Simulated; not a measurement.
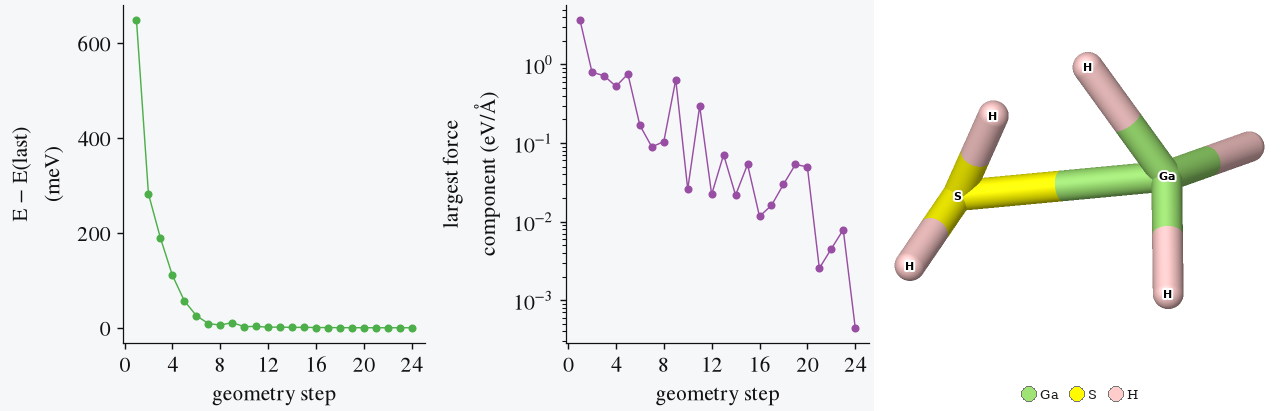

Beside the plot: the molecule at the start.

History of a geometry optimisation.

```
crystal:
  periodic: [false, false, false]
  atoms:
    - {symbol: Ga, position_ang: [-0.296603, -0.914260, 0.374188]}
    - {symbol: S, position_ang: [-0.073369, 1.342426, -0.948746]}
    - {symbol: H, position_ang: [-1.254567, -1.679219, -0.627854]}
    - {symbol: H, position_ang: [-0.617689, -0.412235, 1.843835]}
    - {symbol: H, position_ang: [0.804261, 0.454615, -0.714333]}
    - {symbol: H, position_ang: [1.198499, -0.833252, -0.081590]}
    - {symbol: H, position_ang: [0.239569, 2.041825, 0.154499]}
basis:
  gaussian: {orbitals: def2-TZVP}
hamiltonian: {xc: pbe0, dispersion: d4}
relax: {f_tol: 0.005, max_steps: 200}
```

Command:
```bash
dft run in.yaml --threads 2 --pin off --events-out ev --progress --plain --max-ram 4352MiB
```

**How did it end, and what did it gain?**

The optimisation met its thresholds at geometry 24, counting the start as the first. The energy fell by about 650 meV from the first step to the last, with a rise at step 9. The largest force on an atom goes from about 3.6 eV/Å at the start to 4 × 10⁻⁴ eV/Å at the end.

Cost: the PBE0-D4/def2-TZVP run behind this (7 atoms in its input) took 54 s of wall time on 2 threads of Intel Xeon Platinum 8259CL. The host was shared, so the time is rough. The program was a development build.
